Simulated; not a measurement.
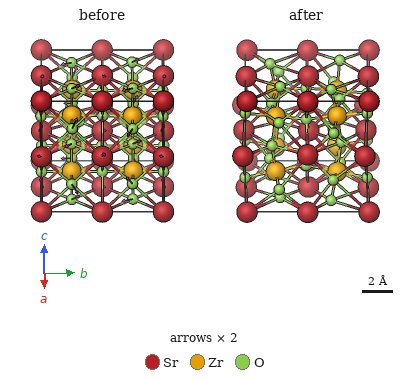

The structure of a defect cell of composition Sr8Zr8O25 (cell charge +1) before (left) and after (right) a relaxation, at one scale. The purple arrows give the displacements, magnified 2 times.

The picture is a ball-and-stick view of the cell of the calculation, seen from a free direction.

The atoms of the start lie slightly off their symmetric places, so part of the fall in energy undoes that.

All numbers below come from DFT, PBEsol, PAW, plane waves. Settings: plane-wave cutoff 420 eV; k-point mesh 1 × 1 × 1; mesh shifted by (0.25, 0.25, 0.25); collinear spin; atoms relaxed in a fixed cell; force threshold 0.03 eV/Å; at most 80 steps.

**What changed between the two?**

After 16 geometry steps the energy has fallen by 3.262 eV per cell of the calculation. The largest force component goes from 1.8 to 0.019 eV/Å. The largest move is that of an O atom, 0.76 Å along [−1 2 0]. By element the largest moves are O 0.76 Å, Sr 0.30 Å, Zr 0.10 Å. The cell stays as it was. Near-neighbour distances that change, for instance: O–Sr 2.914 → 3.495 Å, O–Sr 3.030 → 3.603 Å, O–Sr 2.920 → 3.474 Å, O–Sr 3.009 → 3.559 Å. Bond angles that change, for instance: Sr–O–O 179.2° → 117.7°, Sr–O–O 178.9° → 125.3°, Sr–O–O 76.2° → 127.7°.

Limits of the set-up: the periodic images lie only 8.3 Å apart, so the values are limited by the cell's size; the cell is charged, on a uniform background, and energies carry no finite-size correction.

Timing: the PBEsol relaxation behind this (41 atoms in its input) took 15 s on one NVIDIA GB200 GPU, with 8 threads of Arm Neoverse V2. The command was `dft run in.yaml --threads 8 --pin off --max-ram 118750MiB --runs-dir r --events-out ev --progress --plain --backend cuda --devices 0, --max-vram 170GiB`. The host was shared, and the program was a development build.
